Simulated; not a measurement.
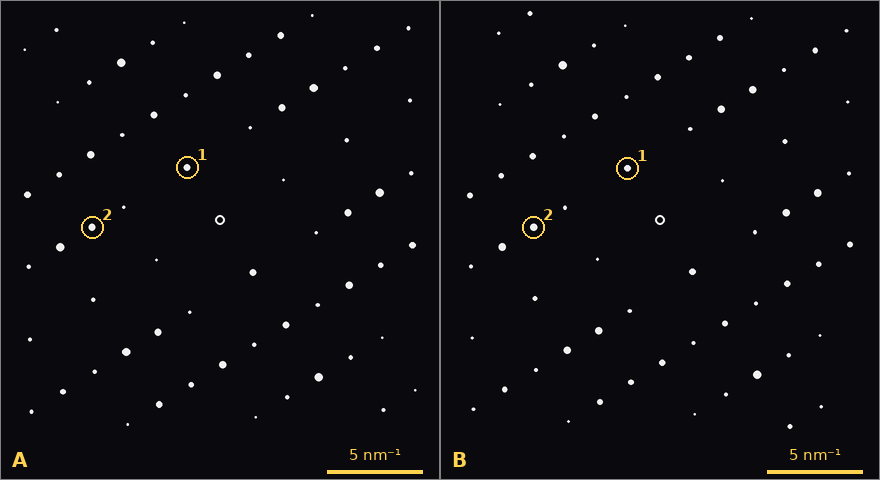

Kinematic electron diffraction patterns (200 kV, B = 0.5 Å², same scale) along [101] of the run's own cell, for the start and the end of one relaxation of Zn2S3 with DFT PBE, scalar-relativistic, plane waves, PAW. k mesh 6×6×6. The start is a generated model structure, and the relaxation ends in the nearest stationary point of its symmetry, not necessarily the ground state. Spot 1 is -1 0 1 and spot 2 is -1 -3 1 in both.

Start structure:

```yaml
crystal:
  lattice:
    - [3.08908, 1.78348, 5.62259]
    - [-3.08908, 1.78348, 5.62259]
    - [0.00000, -3.56696, 5.62259]
  atoms:
    - { symbol: Zn, position: [0.85218, 0.85218, 0.85218] }
    - { symbol: Zn, position: [0.64782, 0.64782, 0.64782] }
    - { symbol: Zn, position: [0.14782, 0.14782, 0.14782] }
    - { symbol: Zn, position: [0.35218, 0.35218, 0.35218] }
    - { symbol: S, position: [0.05625, 0.44375, 0.75000] }
    - { symbol: S, position: [0.75000, 0.05625, 0.44375] }
    - { symbol: S, position: [0.44375, 0.75000, 0.05625] }
    - { symbol: S, position: [0.94375, 0.55625, 0.25000] }
    - { symbol: S, position: [0.25000, 0.94375, 0.55625] }
    - { symbol: S, position: [0.55625, 0.25000, 0.94375] }
```

Which pattern belongs to the start structure, and which to the relaxed one?

B is the start: its cell gives d(1) = 3.089 Å, d(2) = 1.489 Å and an angle of 61.2°. A is the relaxed structure, with d(1) = 3.039 Å (-1.6 %), d(2) = 1.471 Å (-1.3 %) and 61.1°.

Name reflections whose intensity changes strongly on relaxation.

2 2 -2 goes from 35 to 65 % of the strongest spot; 0 4 0 goes from 10 to 5.8 % of the strongest spot.

Summarise the relaxation behind the change.

The volume changed by +0.3 % to 18.64 Å³ an atom; with the mean shift removed, the atoms moved by up to 0.07 Å relative to the cell; the space group stayed R-3c (No. 167); the free energy fell by 2.2 meV an atom. Relaxed cell: a = 6.801 Å, b = 6.801 Å, c = 6.801 Å, α = 53.09°, β = 53.09°, γ = 53.09°.

Cost: the PBE cell relaxation behind this (10 atoms in its input) took 3.3 min (wall time) on one thread of Arm Neoverse V2, with a peak memory of 0.56 GiB. Launch command: `dft run input.yaml --threads 1 --pin off --max-ram 2560MiB --backend cpu --events-out ev --progress --plain --runs-dir out`. The host was shared with other jobs. The program was a development build.
